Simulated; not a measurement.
# The TiGe2N4 monolayer between two gates

Aim: charge, voltage and capacitance of the TiGe2N4 monolayer in a field-effect set-up.

Calculated with an electronic-structure code; plane-wave DFT, LDA, built-in PAW.

## 1. Set-up

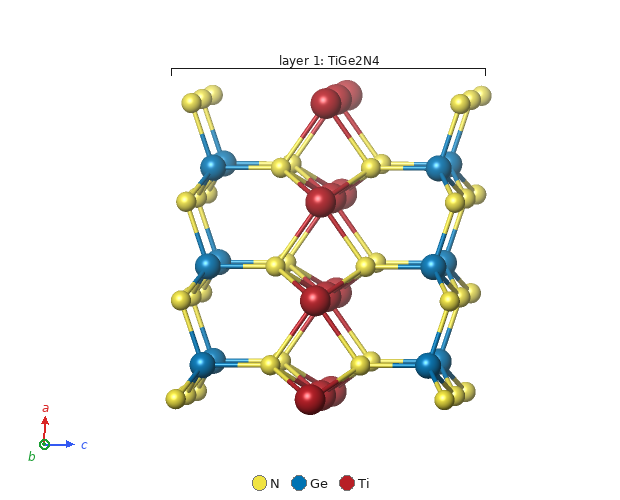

The cell as given, from the side, with the c axis across the page (nitrogen yellow, germanium blue, titanium red). 3×2×1 cells are drawn. Bonds to atoms that aren't drawn are left out. Some periodic images of atoms are drawn too.

The cell holds 7 atoms: 4 N, 2 Ge and 1 Ti. Cell: a = 3.020 Å, b = 3.020 Å, c = 45.602 Å, α = 90.0°, β = 90.0°, γ = 120.0°. Vacuum lies along c.

Coordinates:

```xyz
7
Lattice="3.0200 0.0000 0.0000 -1.5100 2.6154 0.0000 0.0000 0.0000 45.6024" Properties=species:S:1:pos:R:3
N     0.0000    0.0000   19.1500
Ge    0.0000    1.7436   19.7378
N     0.0000    1.7436   21.5778
Ti    0.0000    0.0000   22.8012
N     0.0000    1.7436   24.0246
Ge    0.0000    1.7436   25.8646
N     0.0000    0.0000   26.4524
```

## 2. Relaxation

The starting cell is a guess, so the in-plane lattice and the atoms are relaxed first, with the slab cut off from its images along the normal.

input.yaml

```yaml
crystal:
  lattice:
    - [3.02, 0.0, 0.0]
    - [-1.51, 2.6153967194, 0.0]
    - [0.0, 0.0, 45.6023765639]
  atoms:
    - { symbol: "N", position: [0.0, 0.0, 0.4199342544] }
    - { symbol: Ge, position: [0.3333333333, 0.6666666667, 0.4328231468] }
    - { symbol: "N", position: [0.3333333333, 0.6666666667, 0.4731719211] }
    - { symbol: Ti, position: [0.0, 0.0, 0.5] }
    - { symbol: "N", position: [0.3333333333, 0.6666666667, 0.5268280789] }
    - { symbol: Ge, position: [0.3333333333, 0.6666666667, 0.5671768532] }
    - { symbol: "N", position: [0.0, 0.0, 0.5800657456] }
  periodic: [true, true, false]
kpoints:
  mp_grid: { grid: [12, 12, 1] }
hamiltonian:
  xc: lda
scf:
  occupations: { method: fermi_dirac, width: 0.05 }
  convergence: { dr2_threshold: 1.0e-09 }
relax:
  f_tol: 0.004
  max_steps: 90
  cell: {}
output:
  write_potential: true
  write_density: true
  volumetric_format: npy
```

Launch:

```bash
> dft run input.yaml --threads 4 --pin off --max-ram 12288MiB --backend cpu --events-out ev --progress --plain --runs-dir out
```

Numbers of over 12 decimals in the logs are rounded to 6 here.

The program printed:

```text
Warning: relax.cell: scf.convergence.dr2_threshold = 1e-9 eV is looser than the 2.33822619111e-10 eV advised for a relaxation that steers and ends on the stress (1e-10 eV for each atom of the cell: 7, times the square of relax.cell.stress_2d_tol = 0.05 N/m over 17.3 Å (the atoms' height at the walk's start and 5 Å past either face), 2.890e-2 GPa, over a crystal's default 0.05). What an SCF threshold leaves in a stress goes as its square root, and in the free energy as the threshold itself, and one threshold admits the most on a small cell: [figures from the program's tests cut] Set scf.convergence.dr2_threshold to 2.33822619111e-10 eV or tighter. [rest of the remark cut]
Engine: dft, aarch64-unknown-linux-gnu
Pseudopotentials: kind: paw
Pseudopotential: N, paw, valence charge 5, recommended cutoff 420 eV (normal), N.paw
Pseudopotential: Ge, paw, valence charge 14, recommended cutoff 420 eV (normal), Ge.paw
Pseudopotential: Ti, paw, valence charge 12, recommended cutoff 420 eV (normal), Ti.paw
Functional definition: SPW92
  exchange = slater_x
  correlation = pw_c
Crystal: 7 atoms, lattice volume = 360.190 Å³
Basis set: ecut = 420 eV, 6909 PW (Γ)
Bands: 37, of which v1, the nominal top of the filled ones, is band 30 counted from 1 (29 counted from 0)
Symmetry: 12 space group operations
Space group: P-6m2 (ITA 187), of the structure as read, at distance tolerance 7.1e-5 Å
k-points: 19 of 144 (time reversal used)
Non-local potential: N, projectors of the file, l = 0: 2, l = 1: 2, l = 2: 1
Non-local potential: Ge, projectors of the file, l = 0: 2, l = 1: 2, l = 2: 3, l = 3: 1
Non-local potential: Ti, projectors of the file, l = 0: 3, l = 1: 2, l = 2: 3, l = 3: 1
PAW form: soft (Blöchl's): semilocal exchange-correlation on the pseudo side does not see the compensation charge
PAW frozen core: N, regenerated for the run's functional, and the local potential with it (the file was generated under x = pbe(κ = 0.804, μ = 0.219515), c = pbe(β = 0.066725))
PAW frozen core: Ge, regenerated for the run's functional, and the local potential with it (the file was generated under x = pbe(κ = 0.804, μ = 0.219515), c = pbe(β = 0.066725))
PAW frozen core: Ti, regenerated for the run's functional, and the local potential with it (the file was generated under x = pbe(κ = 0.804, μ = 0.219515), c = pbe(β = 0.066725))
PAW one-centre angular grid: N, 110 points (default); XC on 64 Gauss nodes
PAW one-centre angular grid: Ge, 590 points (default); XC on 64 Gauss nodes
PAW one-centre angular grid: Ti, 590 points (default); XC on 64 Gauss nodes
Initial density: superposition of atomic densities (neutral atoms: chi_scale 0, normalization atom), corrected by the library's trained network
Initial wavefunctions: pseudopotential atomic-orbital guess
Functional: x = slater, c = lda
SCF iter   1: F=—  HF=-12380.558956 eV  |F-HF|=—  |Δ(HF+E_count)|=         —  Δρ=5.69e-3  dr2=1.24e-1  ethr=1.77e-3  ⟨swp⟩=10.8  Hψ=4181  notcnv=0  defer=18
preconditioner: auto → Resta (q_TF=auto, 2.024 Å⁻¹)  ε∞=1.7  [insulator: Δε(μ)=1.214 eV  Ē_g=17.149 eV  σ=0.050 eV  W_gap=1.00  n_scr=28 (ndim 8)  ℏωp=14.1 eV  f_vac=0.767  D(μ)=0.00/eV (n_scr^D=0)  ε∞_Penn≈1.7  vacuum switching on, ρ_ref=2.1e-2 e/Å³]
SCF iter   2: F=—  HF=-12380.528852 eV  |F-HF|=—  |Δ(HF+E_count)|=   3.01e-2  Δρ=3.58e-3  dr2=4.60e-2  ethr=2.07e-4  ⟨swp⟩=3.2  Hψ=1545  notcnv=0  defer=35
SCF iter   3: F=—  HF=-12380.527222 eV  |F-HF|=—  |Δ(HF+E_count)|=   1.63e-3  Δρ=2.68e-3  dr2=4.22e-2  ethr=7.67e-5  ⟨swp⟩=2.9  Hψ=1252  notcnv=0  defer=35
SCF iter   4: F=—  HF=-12380.522557 eV  |F-HF|=—  |Δ(HF+E_count)|=   4.67e-3  Δρ=1.09e-3  dr2=4.50e-3  ethr=7.03e-5  ⟨swp⟩=2.5  Hψ=859  notcnv=0  defer=35
SCF iter   5: F=—  HF=-12380.522657 eV  |F-HF|=—  |Δ(HF+E_count)|=   1.00e-4  Δρ=3.77e-4  dr2=6.31e-4  ethr=7.50e-6  ⟨swp⟩=3.2  Hψ=1209  notcnv=0  defer=35
SCF iter   6: F=—  HF=-12380.522617 eV  |F-HF|=—  |Δ(HF+E_count)|=   4.02e-5  Δρ=9.99e-5  dr2=3.19e-5  ethr=1.05e-6  ⟨swp⟩=2.7  Hψ=1093  notcnv=0  defer=35
SCF iter   7: F=—  HF=-12380.522618 eV  |F-HF|=—  |Δ(HF+E_count)|=   1.46e-6  Δρ=3.82e-5  dr2=6.25e-6  ethr=5.32e-8  ⟨swp⟩=3.4  Hψ=1484  notcnv=0  defer=35
SCF iter   8: F=—  HF=-12380.522620 eV  |F-HF|=—  |Δ(HF+E_count)|=   1.47e-6  Δρ=1.30e-5  dr2=4.64e-7  ethr=1.04e-8  ⟨swp⟩=2.7  Hψ=1052  notcnv=0  defer=35
SCF iter   9: F=—  HF=-12380.522675 eV  |F-HF|=—  |Δ(HF+E_count)|=   5.58e-5  Δρ=2.57e-6  dr2=1.72e-8  ethr=7.73e-10  ⟨swp⟩=3.3  Hψ=1373  notcnv=0  defer=35
SCF iter  10: F=-12380.522675 eV  HF=-12380.522675 eV  |F-HF|=1.64e-9  |Δ(HF+E_count)|=   2.19e-8  Δρ=5.32e-7  dr2=9.75e-10  ethr=1.67e-12  ⟨swp⟩=10.7  Hψ=6353  notcnv=0
SCF 1 converged in 10 iterations: F = -12380.522675 eV  dr2 = 9.75e-10
  greatest PAW one-centre occupation: 0.999 electrons in one spin orbital (limit 2), on the Ti atom at site 3 (counted from 0), in its partial waves of l = 0
relax step   1: F+E_penalty+E_count = -12380.52267547 eV  Δ(F+E_penalty+E_count) = +0.000e0 eV  max|allowed force component| = 2.120e0 eV/Å  Δτ_max = 0.0000 Å  P = -5.040 N/m  Ω = 360.190 Å³  fix = [c, alpha, beta]  reactions: c -0.000 N/m  (10 SCF iters, accepted)
Crystal: 7 atoms, lattice volume = 361.600 Å³
Basis set: ecut = 420 eV, 6969 PW (Γ)
Initial density: handed on by an earlier stage of this run
Initial wavefunctions: those handed on with the density
iter 1 solved again at ethr=7.36e-4 eV; its pass at ethr=3.10e-3 eV (dr2=4.42e-1 eV) is discarded
SCF iter   1: F=—  HF=-12380.800700 eV  |F-HF|=—  |Δ(HF+E_count)|=         —  Δρ=1.23e-2  dr2=4.44e-1  ethr=7.36e-4  ⟨swp⟩=2.3  Hψ=4483  notcnv=0
preconditioner: auto → Resta (q_TF=auto, 2.022 Å⁻¹)  ε∞=1.7  [insulator: Δε(μ)=1.005 eV  Ē_g=17.206 eV  σ=0.050 eV  W_gap=1.00  n_scr=28 (ndim 8)  ℏωp=14.1 eV  f_vac=0.776  D(μ)=0.00/eV (n_scr^D=0)  ε∞_Penn≈1.7  vacuum switching on, ρ_ref=2.1e-2 e/Å³]
SCF iter   2: F=—  HF=-12380.726381 eV  |F-HF|=—  |Δ(HF+E_count)|=   7.43e-2  Δρ=7.01e-3  dr2=2.59e-1  ethr=7.36e-4  ⟨swp⟩=4.5  Hψ=1479  notcnv=0
SCF iter   3: F=—  HF=-12380.702762 eV  |F-HF|=—  |Δ(HF+E_count)|=   2.36e-2  Δρ=5.54e-3  dr2=1.36e-1  ethr=4.32e-4  ⟨swp⟩=4.0  Hψ=1329  notcnv=0  defer=31
SCF iter   4: F=—  HF=-12380.684103 eV  |F-HF|=—  |Δ(HF+E_count)|=   1.87e-2  Δρ=2.02e-3  dr2=9.03e-3  ethr=2.27e-4  ⟨swp⟩=2.7  Hψ=1011  notcnv=0  defer=31
SCF iter   5: F=—  HF=-12380.683666 eV  |F-HF|=—  |Δ(HF+E_count)|=   4.37e-4  Δρ=6.59e-4  dr2=1.22e-3  ethr=1.51e-5  ⟨swp⟩=3.1  Hψ=1291  notcnv=0  defer=31
[...]
SCF 3 converged in 11 iterations: F = -12380.730115 eV  dr2 = 2.96e-10
relax step   3: F+E_penalty+E_count = -12380.73011516 eV  Δ(F+E_penalty+E_count) = -4.654e-2 eV  max|allowed force component| = 2.049e-1 eV/Å  Δτ_max = 0.0607 Å  P = -0.831 N/m  Ω = 356.773 Å³  energy of the carried Pulay correction = +2.957e-3 eV  fix = [c, alpha, beta]  reactions: c -0.000 N/m  (11 SCF iters, accepted)
[...]
relax step   4: F+E_penalty+E_count = -12380.73193562 eV  Δ(F+E_penalty+E_count) = -1.820e-3 eV  max|allowed force component| = 9.896e-2 eV/Å  Δτ_max = 0.0031 Å  P = -0.246 N/m  Ω = 356.260 Å³  energy of the carried Pulay correction = +3.404e-3 eV  fix = [c, alpha, beta]  reactions: c -0.000 N/m  (9 SCF iters, accepted)
[...]
relax step   5: F+E_penalty+E_count = -12380.73236651 eV  Δ(F+E_penalty+E_count) = -4.309e-4 eV  max|allowed force component| = 8.033e-3 eV/Å  Δτ_max = 0.0021 Å  P = -0.021 N/m  Ω = 356.158 Å³  energy of the carried Pulay correction = +3.493e-3 eV  fix = [c, alpha, beta]  reactions: c -0.000 N/m  (9 SCF iters, accepted)
[...]
relax step   6: F+E_penalty+E_count = -12380.73237439 eV  Δ(F+E_penalty+E_count) = -7.887e-6 eV  max|allowed force component| = 2.111e-3 eV/Å  Δτ_max = 0.0006 Å  P = +0.007 N/m  Ω = 356.155 Å³  energy of the carried Pulay correction = +3.496e-3 eV  fix = [c, alpha, beta]  reactions: c +0.000 N/m  (7 SCF iters, accepted)
[...]
relax step   7: F+E_penalty+E_count = -12380.72904195 eV  Δ(F+E_penalty+E_count) = +3.332e-3 eV  max|allowed force component| = 1.639e-3 eV/Å  Δτ_max = 0.0000 Å  P = -0.073 N/m  Ω = 356.155 Å³  fix = [c, alpha, beta]  reactions: c -0.000 N/m  stress off target by 7.25e-2 N/m on what of the cell is left free  SCF on the basis re-selected at this cell (its energy is not comparable with the rows above)  (6 SCF iters)
[...]
relax step   8: F+E_penalty+E_count = -12380.72912770 eV  Δ(F+E_penalty+E_count) = -8.575e-5 eV  max|allowed force component| = 3.993e-5 eV/Å  Δτ_max = 0.0004 Å  P = -0.002 N/m  Ω = 356.062 Å³  energy of the carried Pulay correction = +8.039e-5 eV  fix = [c, alpha, beta]  reactions: c -0.000 N/m  (7 SCF iters, accepted)
iter 1 solved again at ethr=3.43e-7 eV; its pass at ethr=3.10e-3 eV (dr2=2.06e-4 eV) is discarded
SCF iter   1: F=—  HF=-12380.729003 eV  |F-HF|=—  |Δ(HF+E_count)|=         —  Δρ=2.05e-6  dr2=1.25e-8  ethr=3.43e-7  ⟨swp⟩=5.8  Hψ=7267  notcnv=0
eigensolver tolerance schedule: the retry pair's looser diagonalisation over-reported the residual by 16547.66 of it (diagonalisation noise at an unbounded share of the residual, at the tolerance the schedule requests for it); recorded, not acted on — ethr = c·dr2/N_el stays at c = 1.0e-1
SCF iter   2: F=—  HF=-12380.729059 eV  |F-HF|=—  |Δ(HF+E_count)|=   5.60e-5  Δρ=2.32e-6  dr2=1.85e-8  ethr=2.08e-11  ⟨swp⟩=6.6  Hψ=2949  notcnv=0
SCF iter   3: F=—  HF=-12380.729059 eV  |F-HF|=—  |Δ(HF+E_count)|=   6.56e-9  Δρ=9.34e-7  dr2=2.60e-9  ethr=2.08e-11  ⟨swp⟩=2.4  Hψ=1215  notcnv=0
SCF iter   4: F=—  HF=-12380.729059 eV  |F-HF|=—  |Δ(HF+E_count)|=   1.04e-9  Δρ=8.43e-7  dr2=2.33e-9  ethr=4.34e-12  ⟨swp⟩=3.1  Hψ=1579  notcnv=0
SCF iter   5: F=-12380.729059 eV  HF=-12380.729059 eV  |F-HF|=3.42e-10  |Δ(HF+E_count)|=  8.89e-10  Δρ=2.94e-7  dr2=2.19e-10  ethr=1.67e-12  ⟨swp⟩=13.3  Hψ=6444  notcnv=0
SCF 9 converged in 5 iterations: F = -12380.729059 eV  dr2 = 2.19e-10
relax step   9: F+E_penalty+E_count = -12380.72905871 eV  Δ(F+E_penalty+E_count) = +6.899e-5 eV  max|allowed force component| = 2.796e-5 eV/Å  Δτ_max = 0.0000 Å  P = -0.003 N/m  Ω = 356.062 Å³  fix = [c, alpha, beta]  reactions: c -0.000 N/m  stress off target by 2.61e-3 N/m on what of the cell is left free  SCF on the basis re-selected at this cell (its energy is not comparable with the rows above)  (5 SCF iters)
basis re-selected at this cell: Δ(F+E_penalty+E_count) = +6.899e-5 eV, ΔP = -0.001 N/m vs the last step (what re-selecting the basis moved, of the pressure what is left beyond the Pulay correction that the steps carried, after the strain that the cell walked since its last selection, with what the two solves' SCF thresholds leave and, on support functions, any second-order correction that the steps lacked; it is no m [...]
WARN: The output density's exchange-correlation potential varies sharply where the density is thin. Do not read a vacuum level from v_tot or v_xc, or from such a field of the output density. On a cell that repeats whose density bears no net charge and no dipole along the vacuum's axis use v_es (v_loc + v_h of the components); under efield.dipole_correction with no amplitude use v_es + v_field, which holds any externa [...]
SCF converged after 5 iterations
Free energy (F): -12380.729059 eV
Harris-Foulkes:  -12380.729059 eV  (|F-HF|=3.42e-10)
Internal energy: -12380.729057 eV  (E = F + TS)
E sigma→0 (E₀):  -12380.729058 eV
Entropy (-TS):   -0.000002 eV (-0.000 meV/atom)
Fermi energy:    -6.514167 eV
--- Per-component energies (eV) ---
  E_band       = -1411.124804
  E_kinetic    = 1022.962920
  E_local      = -357092.394019  (includes V_loc(G=0)·N_el)
  E_nonlocal   = 1051.001589
  E_hartree    = 177531.696754
  E_xc         = -486.001454
  E_vxc        = -557.696206  (∫ρ·V_xc dr)
  E_paw        = -5361.401758  (= ΣΔE_a)
  E_vpaw       = -898.392082  (= ΣTr[D̂ρ^β])
  E_aug_tail   = 0.000945  (compensation charges beyond the density's cutoff)
  E_ewald      = 170948.943188
  E_core_change = 4.462779  (= ΣΔE_core)
  E_smearing   = -0.000002  (= −TS)
  E_closure    = 0.000000  (closes the sum)
  Σ components = -12380.729059   (vs F -12380.729059, Δ=0.00e0)
--- Forces (eV/Å), atoms counted from 1 ---
  atom   1  N     -0.00000000    -0.00000000    -0.00002796
  atom   2  Ge     0.00000000     0.00000000    -0.00002447
  atom   3  N      0.00000000    -0.00000000    -0.00001243
  atom   4  Ti    -0.00000000    -0.00000000     0.00000000
  atom   5  N      0.00000000    -0.00000000     0.00001243
  atom   6  Ge     0.00000000     0.00000000     0.00002447
  atom   7  N     -0.00000000    -0.00000000     0.00002796
  max |Σ_I F_I| component: 6.41e-16 eV/Å
--- 2D stress c σ (N/m, compression-positive) ---
       -0.002613       0.000000      -0.000000
        0.000000      -0.002613      -0.000000
       -0.000000      -0.000000      -0.000000
  P = ½ c Tr σ = -0.0026 N/m
--- Band table (eV; the first three rows and the last of 19) ---
  k-point 0: bands = [... 26 lower, -8.7321, -7.6909, -7.6909, -7.3002, -5.1590, -3.4449, -3.3560, -2.8689, ... 3 higher]
  k-point 1: bands = [... 26 lower, -8.7933, -7.8870, -7.8029, -7.1293, -5.0097, -3.4679, -3.3542, -2.7234, ... 3 higher]
  k-point 2: bands = [... 26 lower, -8.7327, -8.2186, -8.0853, -7.1437, -5.1676, -3.4207, -3.3002, -2.7693, ... 3 higher]
  k-point 18: bands = [... 26 lower, -9.4667, -9.1926, -7.9596, -7.3767, -5.4499, -4.3221, -2.5470, -2.2300, ... 3 higher]
  the weakly bound empty levels are not read free of the cell's end (no_gap_told)
--- Relaxed structure (7 steps of the walk, 7 accepted, 2 SCFs on fresh bases) ---
  F+E_penalty+E_count = -12380.72905871 eV   max|allowed force component| = 2.796e-5 eV/Å   (the final SCF, on the basis selected at the relaxed cell)
  cell:  # Å, volume = 356.0615 Å³
    - [3.002641, 0, 0]
    - [-1.501321, 2.600364, 0]
    - [0, 0, 45.6023765639]
  atoms:
    - { symbol: N, position: [1.0804155606538398e-17, -5.0896049586023806e-17, 0.421364] }
    - { symbol: Ge, position: [0.333333, 0.666667, 0.434447] }
    - { symbol: N, position: [0.333333, 0.666667, 0.475119] }
    - { symbol: Ti, position: [1.0573552618555006e-17, -5.135725556199065e-17, 0.5] }
    - { symbol: N, position: [0.333333, 0.666667, 0.524881] }
    - { symbol: Ge, position: [0.333333, 0.666667, 0.565553] }
    - { symbol: N, position: [1.034294963057157e-17, -5.181846153795745e-17, 0.578636] }
```

It took 68 s on 4 threads of Arm Neoverse V1, shared host; peak memory 0.74 GiB; 4.4 min of CPU time.

Step by step:

```csv
step,energy less that of the first step (eV),largest force component (eV/Å),volume (Å³)
1,0.0000,2.1197,360.19
2,-0.1609,0.4736,361.60
3,-0.2074,0.2049,356.77
4,-0.2093,0.0990,356.26
5,-0.2097,0.0080,356.16
6,-0.2097,0.0021,356.15
7*,-0.2064,0.0016,356.15
8,-0.2065,0.0000,356.06
9*,-0.2064,0.0000,356.06
```

Relaxation steps marked * repeat the geometry before them on a plane-wave basis chosen anew for their cell, so energy and pressure can jump there.

The run keeps the 12 symmetry operations that it works with, so distortions that break them were not tested.

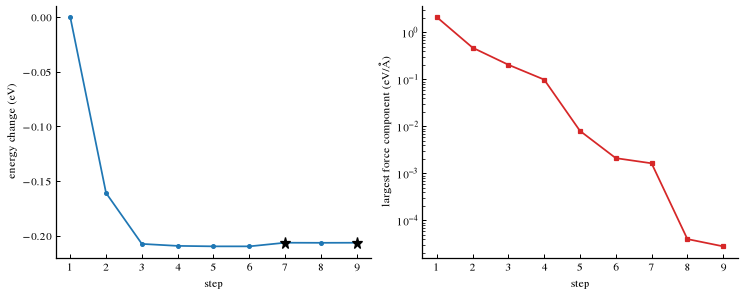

Energy and largest force along the relaxation. Stars mark steps on a basis chosen anew.

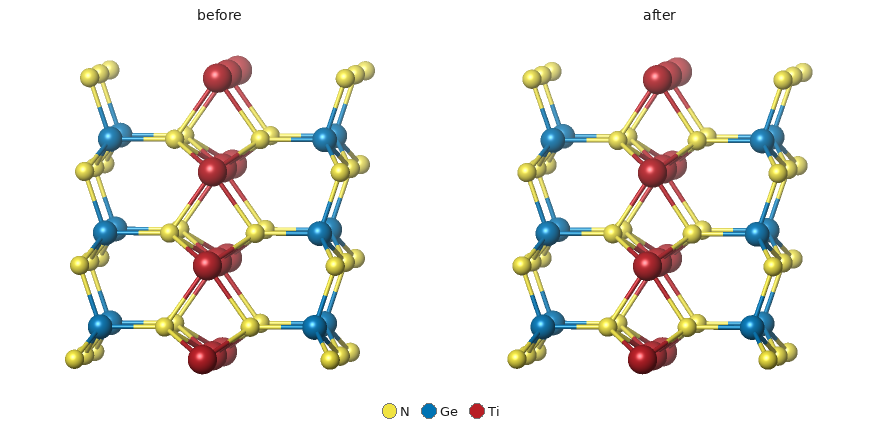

The structure before and after the relaxation, drawn at the same scale. Bonds to atoms that aren't drawn are left out.

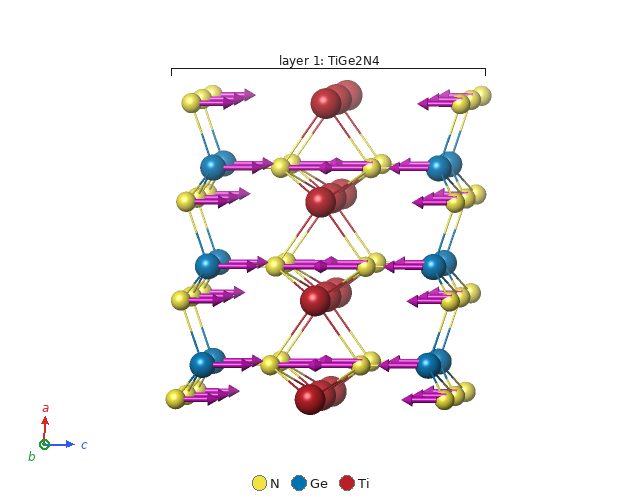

Displacements in the relaxation, exaggerated, measured against the changing cell; the longest in the cell stands for 0.09 Å. Bonds to atoms that aren't drawn are left out. 3×2×1 cells are drawn. Some periodic images of atoms are drawn too.

```csv
cell as run,before,after,change
a (Å),3.020,3.003,-0.6 %
b (Å),3.020,3.003,-0.6 %
```

The atoms that moved most (Å, along periodic axes as changes of fractional coordinates times the final cell, across vacuum about the mean position):

```csv
atom,dx,dy,dz,length
N3,0.000,0.000,0.089,0.089
N5,0.000,0.000,-0.089,0.089
Ge2,0.000,0.000,0.074,0.074
Ge6,0.000,0.000,-0.074,0.074
N1,0.000,0.000,0.065,0.065
N7,0.000,0.000,-0.065,0.065
```

The relaxed structure:

```xyz
7
Lattice="3.0026 0.0000 0.0000 -1.5013 2.6004 0.0000 0.0000 0.0000 45.6024" Properties=species:S:1:pos:R:3
N     0.0000    0.0000   19.2152
Ge    0.0000    1.7336   19.8118
N     0.0000    1.7336   21.6666
Ti    0.0000    0.0000   22.8012
N     0.0000    1.7336   23.9358
Ge    0.0000    1.7336   25.7906
N     0.0000    0.0000   26.3872
```

The lattice constant a goes from 3.020 to 3.003 Å.

(Part 1 of 3 ends here.)

[Logs are printed without paths, hosts, clocks, repeated set-up lines and the standing remarks that a program may print on its own settings, such as how far it seeks lower states.]

[Hosts, paths, dates, database ids (printed as entryN), source tags and the programs' standing remarks are cut or masked in the printed files.]

[Maps of the electrostatic potential energy from the program leave out the sawtooth potential of an applied field or a dipole correction, so their vacuum need not be flat; planar profiles and work functions include it.]
